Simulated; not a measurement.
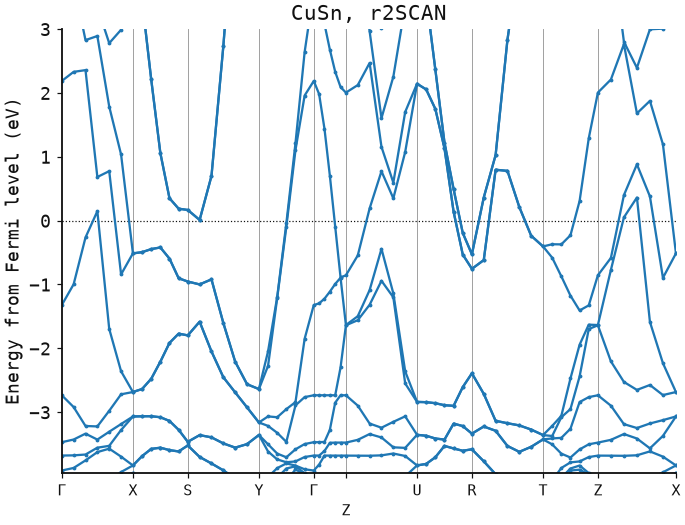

Band structure. Energies are counted from the Fermi level. The path runs straight from each named point to the next. The path has few k points, so lines between them are rough.

**What lattice type does the k path imply?**

A primitive orthorhombic lattice: the path Γ–X–S–Y–Γ–Z–U–R–T–Z–X runs through the special points of its Brillouin zone.

Structure: CuSn, space group Pmmn, 4 atoms in the cell, a structure borrowed from another compound; a = 2.90 Å, b = 3.76 Å, c = 6.42 Å, α = 90.00°, β = 90.00°, γ = 90.00°.

Level of theory: DFT with r2SCAN, PAW plane waves, no spin polarisation, 9×7×4 k mesh, 500 eV cutoff, Methfessel-Paxton smearing of 0.023 eV.

**Metal, semiconductor or insulator?**

A metal: bands cross the Fermi level along this path.

The structure was built from a prototype or by substitution, so it need not be a known phase. The atoms aren't at rest in this cell (largest force 3.7 eV/Å), so the relaxed material can differ. The cell is at 25 GPa in this functional.

Run time: the run behind this (4 atoms in its input) needed 49 s of wall time on one thread (processor not recorded). The program was a development build.
